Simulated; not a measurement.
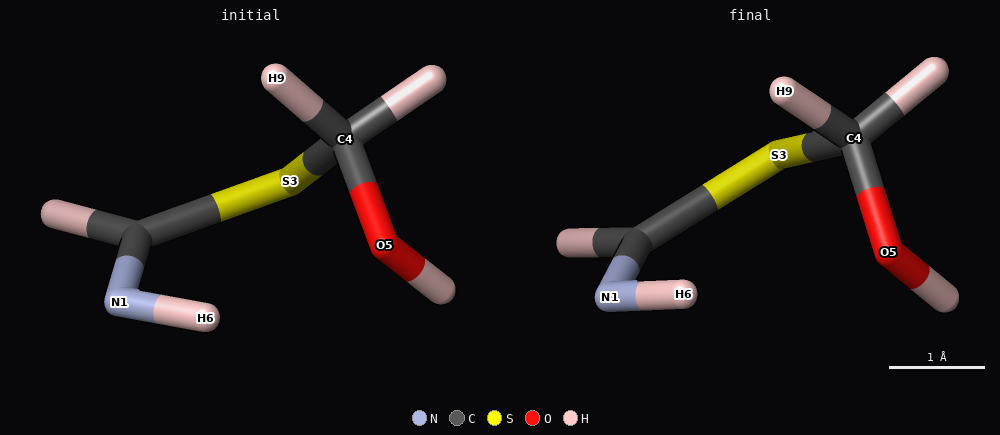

The structure of C₂H₅NOS (coarse preliminary run) before (left) and after (right) a relaxation, at one scale.

Style: stick. Shown at a tilt.

The start comes from a force field.

These are results of RKS PBE-D4/def2-SVP, not measurements. Settings: force threshold 0.03 eV/Å; at most 200 steps.

Summarise the run.

Answer. Over 6 accepted moves (8 points after the start) the energy falls by 0.707 eV. Largest force component: 3.8 eV/Å at the start, 0.02 eV/Å at the end. The line search rejected the trial steps at points 4, 6 of the run, counted from 0. The largest moves after the best rigid fit, 0.40 Å, are those of H atoms. Largest moves by element: H 0.40 Å, S 0.31 Å, N 0.13 Å, O 0.13 Å, C 0.12 Å. Among the contacts that change: C–S 1.697 → 1.843 Å, C–N 1.228 → 1.273 Å, C–H 1.154 → 1.110 Å, C–S 1.756 → 1.800 Å. Among the angles between lasting bonds that change: S–C–H 119.2° → 109.6°, O–C–H 104.7° → 114.0°, N–C–S 122.4° → 130.4°. Among other motions, groups turn about C–S by about 30°.

Cost: a run of the calculation behind this (10 atoms in its input) took 12 s of wall time on 4 threads of Arm Neoverse V1. Command: `dft run in.yaml --threads 4 --pin off --events-out ev --progress --plain --max-ram 10444MiB`. The host was shared, so the time is rough. The program was a development build.
